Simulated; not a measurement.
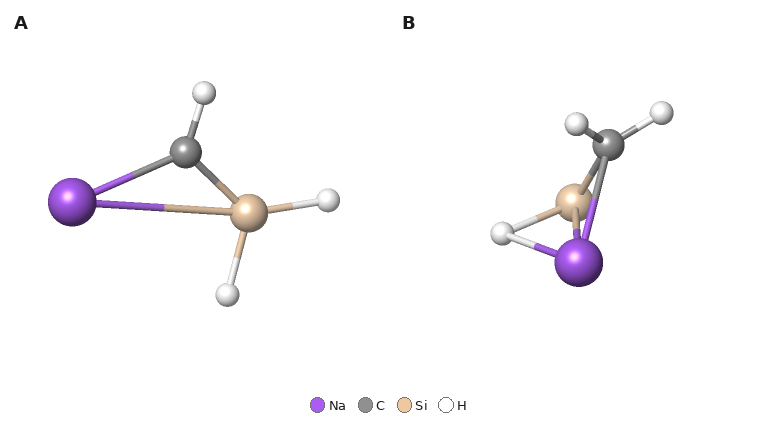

2 stationary structures of one formula. Geometries: PBE0-D4/def2-TZVP. Electronic energies: ωB97M-V/def2-TZVPP, without zero-point energy. No frequency run is at hand to confirm each as a minimum.

Question: Which is lowest in energy, and by how much?

Answer: B is lowest (C1); A lies 84.8 kJ/mol above it (Cs).

Give E(B) − E(A) in kJ/mol at these levels too: PBE0-D4/def2-TZVPP; PBE0-D4/def2-TZVP; ωB97M-V/def2-TZVPP; r2SCAN-D4/def2-TZVPP; B3LYP-D4/def2-TZVPP; PBE-D4/def2-TZVPP; RHF-CCSD(T) (frozen core)/def2-TZVPP.

| level | E(B) − E(A) (kJ/mol) |
| --- | --- |
| PBE0-D4/def2-TZVPP | −83.0 |
| PBE0-D4/def2-TZVP | −82.4 |
| ωB97M-V/def2-TZVPP | −84.8 |
| r2SCAN-D4/def2-TZVPP | −77.0 |
| B3LYP-D4/def2-TZVPP | −76.3 |
| PBE-D4/def2-TZVPP | −78.2 |
| RHF-CCSD(T) (frozen core)/def2-TZVPP | −78.4 |

Run times: 14 timed runs behind this (inputs of 6 atoms) took 1.6 to 33 s of wall time each (median 3.3 s), on 2 threads of Arm Neoverse V2. The hosts were shared, so the times are rough. The program was a development build.
